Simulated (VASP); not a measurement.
**KCl in VASP: how settings move the PBE single point**

The PBE single point of KCl built on the zincblende prototype, under -1.0 % strain along z alone is repeated with altered inputs. Which of them can be trusted? This is a trial cell built on a prototype, not taken from a measured structure, and it needn't be the compound's ground state.

Code: VASP 6.6.1. PAW datasets, plane waves. All values are calculated for a non-magnetic cell, which may be hypothetical.

### Step 1. The structure to begin with

The cell comes from an earlier relaxation with r2SCAN in another program, then strained, with the atoms relaxed again.

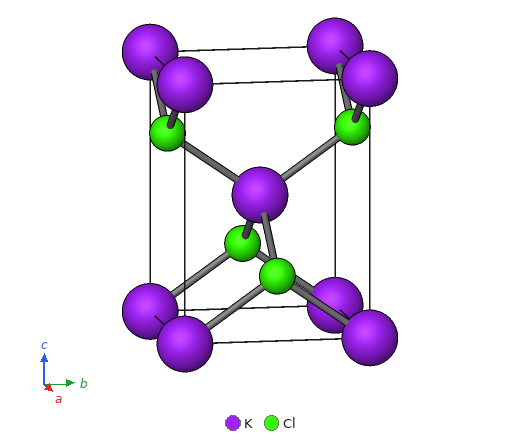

The cell seen slightly off an axis (potassium purple, chlorine green). The conventional cell is drawn.

Coordinates:

```
CELL_PARAMETERS angstrom
0.00000 3.50728 3.47221
3.50728 0.00000 3.47221
3.50728 3.50728 0.00000
ATOMIC_POSITIONS crystal
K 0.00000 0.00000 0.00000
Cl 0.25000 0.25000 0.25000
```

### Step 2. Reference

INCAR

```
ENCUT = 520.000000
SIGMA = 0.020000
EDIFF = 1.00e-07
GGA = PE
PREC = Accurate
IBRION = -1
ISIF = 2
ISMEAR = -1
NBANDS = 15
NELM = 120
NSW = 0
LASPH = .TRUE.
LCHARG = .FALSE.
LWAVE = .FALSE.
LREAL = .FALSE.
```

KPOINTS

```
KPOINTS created by Atomic Simulation Environment
0
Gamma
6 6 6
0 0 0
```

POSCAR

```
K  Cl
 1.0000000000000000
     0.0000000000000000    3.5072828303999999    3.4722100021000002
     3.5072828303999999    0.0000000000000000    3.4722100021000002
     3.5072828303999999    3.5072828303999999    0.0000000000000000
 K   Cl
   1   1
Cartesian
  0.0000000000000000  0.0000000000000000  0.0000000000000000
  1.7536414151999999  1.7536414151999999  1.7361050010500001
```

A file KPOINTS_OPT adds named points for the levels; it doesn't enter the self-consistent loop.

Potentials: the recommended PBE PAW datasets, 16 valence electrons.

Run with:

```
mpirun -np 1 vasp_std
```

The closing lines of the self-consistent loop in OSZICAR:

```text
DAV:  12    -0.661651530087E+01   -0.11661E-04   -0.10277E-05   942   0.261E-02    0.823E-03
DAV:  13    -0.661651585549E+01   -0.55462E-06   -0.20137E-06  1236   0.106E-02    0.226E-03
DAV:  14    -0.661651583631E+01    0.19182E-07   -0.14231E-07   976   0.280E-03
   1 F= -.66165158E+01 E0= -.66165158E+01  d E =-.691428E-11
```

Wall time 40 s (1 MPI rank of Intel Xeon Platinum 8488C, shared host); peak memory 0.25 GiB.

It gives: energy (σ→0) -6.6165 eV, pressure 0.42 GPa, gap on the mesh 4.79 eV.

### Step 3. Try 1

INCAR: that of step 2 with these lines changed.

```diff
@@ -2,3 +2,2 @@
 SIGMA = 0.020000
-EDIFF = 1.00e-07
 GGA = PE
@@ -15 +14,2 @@
 LREAL = .FALSE.
+EDIFF = 0.001
```

KPOINTS is that of step 2.

POSCAR is that of step 2.

Run with:

```
mpirun -np 1 vasp_std
```

Printed to the terminal (iteration lines stand in OSZICAR):

```text
POSCAR found type information on POSCAR K Cl
 POSCAR found :  2 types and       2 ions
 LDA part: xc-table for (Slater+PW92), standard interpolation
 POSCAR, INCAR and KPOINTS ok, starting setup
 FFT: planning ... GRIDC
 FFT: planning ... GRID_SOFT
 FFT: planning ... GRID
 WAVECAR not read
 entering main loop
```

OSZICAR:

```text
N       E                     dE             d eps       ncg     rms          rms(c)
DAV:   1     0.103121166515E+03    0.10312E+03   -0.65831E+03   900   0.904E+02
DAV:   2     0.913304576163E+00   -0.10221E+03   -0.93853E+02  1167   0.223E+02
DAV:   3    -0.680422451903E+01   -0.77175E+01   -0.76785E+01  1230   0.548E+01
DAV:   4    -0.709450263825E+01   -0.29028E+00   -0.29018E+00  1500   0.976E+00
DAV:   5    -0.709670469860E+01   -0.22021E-02   -0.22020E-02  1230   0.896E-01    0.352E+00
DAV:   6    -0.662944252677E+01    0.46726E+00   -0.70129E-01  1173   0.376E+00    0.274E+00
DAV:   7    -0.658849170701E+01    0.40951E-01   -0.18839E-01  1271   0.213E+00    0.166E+00
DAV:   8    -0.661181772181E+01   -0.23326E-01   -0.29950E-02  1198   0.116E+00    0.318E-01
DAV:   9    -0.661378410418E+01   -0.19664E-02   -0.20723E-03  1180   0.244E-01    0.168E-01
DAV:  10    -0.661646618934E+01   -0.26821E-02   -0.19079E-03   892   0.266E-01    0.337E-02
DAV:  11    -0.661650251723E+01   -0.36328E-04   -0.48459E-05   891   0.523E-02
   1 F= -.66165025E+01 E0= -.66165025E+01  d E =-.679706E-11
```

OUTCAR, selected sections:

```text
k-points           NKPTS =     30   k-points in BZ     NKDIM =     30   number of bands    NBANDS=     15

   NELECT =      16.0000    total number of electrons

   dimension x,y,z NGX =    40 NGY =   40 NGZ =   40
   dimension x,y,z NGXF=    80 NGYF=   80 NGZF=   80

  energy-cutoff  :      520.00
  volume of cell :       85.42
      direct lattice vectors                 reciprocal lattice vectors
     0.000000000  3.507282830  3.472210002    -0.142560502  0.142560502  0.144000507
     3.507282830  0.000000000  3.472210002     0.142560502 -0.142560502  0.144000507
     3.507282830  3.507282830  0.000000000     0.142560502  0.142560502 -0.144000507

 k-points in reciprocal lattice and weights: KPOINTS created by Atomic Simulation Env
   0.00000000  0.00000000  0.00000000       0.005
   0.16666667  0.00000000  0.00000000       0.037
   0.33333333 -0.00000000  0.00000000       0.037
   0.50000000 -0.00000000  0.00000000       0.019
   0.16666667  0.16666667  0.00000000       0.009
   0.33333333  0.16666667  0.00000000       0.037
   0.50000000  0.16666667  0.00000000       0.037
  -0.33333333  0.16666667  0.00000000       0.037
[... 22 more k-points ...]

 E-fermi :  -2.6758

 k-point     1 :       0.0000    0.0000    0.0000
  band No.  band energies     occupation
      1     -30.4021      2.00000
      2     -14.9365      2.00000
      3     -13.9004      2.00000
      4     -13.8991      2.00000
      5     -13.8991      2.00000
      6      -3.2286      2.00000
      7      -3.2286      2.00000
      8      -3.2247      2.00000
      9       1.6072      0.00000
     10       6.1672      0.00000
     11       6.2362      0.00000
     12       7.1967      0.00000
     13       7.1967      0.00000
     14       7.2454      0.00000
     15       8.2867      0.00000

 k-point     2 :       0.1667    0.0000    0.0000
  band No.  band energies     occupation
      1     -30.4014      2.00000
      2     -14.9904      2.00000
      3     -13.9026      2.00000
      4     -13.9020      2.00000
      5     -13.8406      2.00000
      6      -3.3234      2.00000
      7      -3.2212      2.00000
      8      -3.2172      2.00000
      9       2.0412      0.00000
     10       5.9090      0.00000
     11       5.9593      0.00000
     12       6.8719      0.00000
     13       7.4685      0.00000
     14       7.5980      0.00000
     15       7.6277      0.00000

 k-point     3 :       0.3333   -0.0000    0.0000
  band No.  band energies     occupation
      1     -30.3998      2.00000
      2     -15.0831      2.00000
      3     -13.9079      2.00000
      4     -13.9076      2.00000
      5     -13.7384      2.00000
      6      -3.4739      2.00000
      7      -3.2072      2.00000
      8      -3.2006      2.00000
      9       3.0418      0.00000
     10       5.5125      0.00000
     11       5.7525      0.00000
     12       5.7934      0.00000
     13       7.3698      0.00000
     14       7.4662      0.00000
     15       7.4823      0.00000

[... the tables of k-points 4 to 30 left out ...]

  Total        0.2227457      0.2227457      0.2237160      0.0000000      0.0000000     -0.0000000
  in kB        4.1777491      4.1777491      4.1959475      0.0000000      0.0000000     -0.0000000
  external PRESSURE =       4.1838152 kB  Pullay stress =       0.0000000 kB

 POSITION                                       TOTAL-FORCE (eV/Angst)
 -----------------------------------------------------------------------------------
      0.00000      0.00000      0.00000         0.000000     -0.000000      0.000000
      1.75364      1.75364      1.73611        -0.000000      0.000000     -0.000000
 -----------------------------------------------------------------------------------
    total drift:                                0.000000      0.000000      0.000000

  FREE ENERGIE OF THE ION-ELECTRON SYSTEM (eV)
  ---------------------------------------------------
  free  energy   TOTEN  =        -6.6165025172 eV

  energy  without entropy=       -6.6165025172  energy(sigma->0) =       -6.61650252
```

It took 31 s on 1 MPI rank of Intel Xeon Platinum 8488C, shared host; peak memory 0.25 GiB.

Changed: EDIFF = 0.001. VASP runs to the end. Against the reference the energy moves by less than 0.1 meV/atom.

### Step 4. Try 2

INCAR

```
ENCUT = 520.000000
EDIFF = 1.00e-07
GGA = PE
PREC = Accurate
IBRION = -1
ISIF = 2
NBANDS = 15
NELM = 120
NSW = 0
LASPH = .TRUE.
LCHARG = .FALSE.
LWAVE = .FALSE.
LREAL = .FALSE.
NELECT = 15.9
ISMEAR = 2
SIGMA = 0.3
```

KPOINTS is that of step 2.

POSCAR is that of step 2.

Run with:

```
mpirun -np 1 vasp_std
```

Standard output, without the iteration lines:

```text
POSCAR found type information on POSCAR K Cl
 POSCAR found :  2 types and       2 ions
 LDA part: xc-table for (Slater+PW92), standard interpolation
 POSCAR, INCAR and KPOINTS ok, starting setup
 FFT: planning ... GRIDC
 FFT: planning ... GRID_SOFT
 FFT: planning ... GRID
 WAVECAR not read
 entering main loop
 the old and the new charge density differ
    0.325E+00
```

OSZICAR:

```text
N       E                     dE             d eps       ncg     rms          rms(c)
DAV:   1     0.102523873399E+03    0.10252E+03   -0.61077E+03   900   0.837E+02
DAV:   2     0.124237520661E+01   -0.10128E+03   -0.93124E+02  1167   0.222E+02
DAV:   3    -0.629696561574E+01   -0.75393E+01   -0.75171E+01  1230   0.542E+01
DAV:   4    -0.658595725904E+01   -0.28899E+00   -0.28881E+00  1500   0.969E+00
DAV:   5    -0.658816200199E+01   -0.22047E-02   -0.22047E-02  1230   0.895E-01    0.325E+00
DAV:   6    -0.628512437691E+01    0.30304E+00   -0.48865E-01  1187   0.321E+00    0.251E+00
DAV:   7    -0.625137391427E+01    0.33750E-01   -0.17055E-01  1278   0.200E+00    0.144E+00
DAV:   8    -0.627115141725E+01   -0.19778E-01   -0.24248E-02  1129   0.106E+00    0.261E-01
DAV:   9    -0.627298261082E+01   -0.18312E-02   -0.27150E-03  1089   0.282E-01    0.141E-01
DAV:  10    -0.627491567782E+01   -0.19331E-02   -0.13410E-03   900   0.237E-01    0.319E-02
DAV:  11    -0.627494140696E+01   -0.25729E-04   -0.95941E-05  1159   0.618E-02    0.120E-02
DAV:  12    -0.627494684516E+01   -0.54382E-05   -0.93480E-06   977   0.239E-02    0.530E-03
DAV:  13    -0.627494757249E+01   -0.72733E-06   -0.19172E-06  1138   0.103E-02    0.364E-03
DAV:  14    -0.627494745763E+01    0.11486E-06   -0.17954E-07  1067   0.286E-03    0.307E-04
DAV:  15    -0.627494750409E+01   -0.46465E-07   -0.84565E-09   891   0.736E-04
   1 F= -.62749475E+01 E0= -.62822536E+01  d E =0.292242E-01
```

OUTCAR, selected sections:

```text
k-points           NKPTS =     30   k-points in BZ     NKDIM =     30   number of bands    NBANDS=     15

   NELECT =      15.9000    total number of electrons

   dimension x,y,z NGX =    40 NGY =   40 NGZ =   40
   dimension x,y,z NGXF=    80 NGYF=   80 NGZF=   80

  energy-cutoff  :      520.00
  volume of cell :       85.42
      direct lattice vectors                 reciprocal lattice vectors
     0.000000000  3.507282830  3.472210002    -0.142560502  0.142560502  0.144000507
     3.507282830  0.000000000  3.472210002     0.142560502 -0.142560502  0.144000507
     3.507282830  3.507282830  0.000000000     0.142560502  0.142560502 -0.144000507

 k-points in reciprocal lattice and weights: KPOINTS created by Atomic Simulation Env
   0.00000000  0.00000000  0.00000000       0.005
   0.16666667  0.00000000  0.00000000       0.037
   0.33333333 -0.00000000  0.00000000       0.037
   0.50000000 -0.00000000  0.00000000       0.019
   0.16666667  0.16666667  0.00000000       0.009
   0.33333333  0.16666667  0.00000000       0.037
   0.50000000  0.16666667  0.00000000       0.037
  -0.33333333  0.16666667  0.00000000       0.037
[... 22 more k-points ...]

 E-fermi :  -3.2062

 k-point     1 :       0.0000    0.0000    0.0000
  band No.  band energies     occupation
      1     -30.3642      2.00000
      2     -15.1300      2.00000
      3     -13.8632      2.00000
      4     -13.8625      2.00000
      5     -13.8625      2.00000
      6      -3.3809      1.95957
      7      -3.3809      1.95957
      8      -3.3799      1.95681
      9       1.6692      0.00000
     10       6.1940      0.00000
     11       6.2632      0.00000
     12       7.2253      0.00000
     13       7.2253      0.00000
     14       7.2719      0.00000
     15       8.3056      0.00000

 k-point     2 :       0.1667    0.0000    0.0000
  band No.  band energies     occupation
      1     -30.3634      2.00000
      2     -15.1734      2.00000
      3     -13.8656      2.00000
      4     -13.8653      2.00000
      5     -13.8147      2.00000
      6      -3.4697      2.09840
      7      -3.3735      1.93741
      8      -3.3716      1.93116
      9       2.0964      0.00000
     10       5.9408      0.00000
     11       5.9912      0.00000
     12       6.9157      0.00000
     13       7.4918      0.00000
     14       7.6255      0.00000
     15       7.6538      0.00000

 k-point     3 :       0.3333   -0.0000    0.0000
  band No.  band energies     occupation
      1     -30.3619      2.00000
      2     -15.2511      2.00000
      3     -13.8710      2.00000
      4     -13.8710      2.00000
      5     -13.7282      2.00000
      6      -3.6111      2.04708
      7      -3.3597      1.89029
      8      -3.3551      1.87342
      9       3.0901      0.00000
     10       5.5626      0.00000
     11       5.7879      0.00000
     12       5.8289      0.00000
     13       7.3963      0.00000
     14       7.4938      0.00000
     15       7.5105      0.00000

[... the tables of k-points 4 to 30 left out ...]

  Total       -0.0374664     -0.0374664     -0.0450785      0.0000000      0.0000000      0.0000000
  in kB       -0.7027091     -0.7027091     -0.8454786      0.0000000      0.0000000      0.0000000
  external PRESSURE =      -0.7502989 kB  Pullay stress =       0.0000000 kB

 POSITION                                       TOTAL-FORCE (eV/Angst)
 -----------------------------------------------------------------------------------
      0.00000      0.00000      0.00000        -0.000000     -0.000000      0.000000
      1.75364      1.75364      1.73611         0.000000      0.000000     -0.000000
 -----------------------------------------------------------------------------------
    total drift:                               -0.000000     -0.000000     -0.000000

  FREE ENERGIE OF THE ION-ELECTRON SYSTEM (eV)
  ---------------------------------------------------
  free  energy   TOTEN  =        -6.2749475041 eV

  energy  without entropy=       -6.3041717392  energy(sigma->0) =       -6.28225356
```

Run time: 60 s. Hardware: 1 MPI rank of Intel Xeon Platinum 8488C, shared host; peak memory 0.24 GiB.

Changed: NELECT = 15.9, ISMEAR = 2, SIGMA = 0.3. VASP runs to the end. Its total energy is on another scale than the reference's; the pressure goes from 0.4 to -0.1 GPa. Methfessel–Paxton smearing doesn't suit an insulator: it can give occupations over two and under zero at the band edges, with a Fermi level inside a band. The pressure of a charged cell depends on the background and is no physical response. The cell is charged, with a uniform background to balance it.

(Part 1 of 2 ends here.)
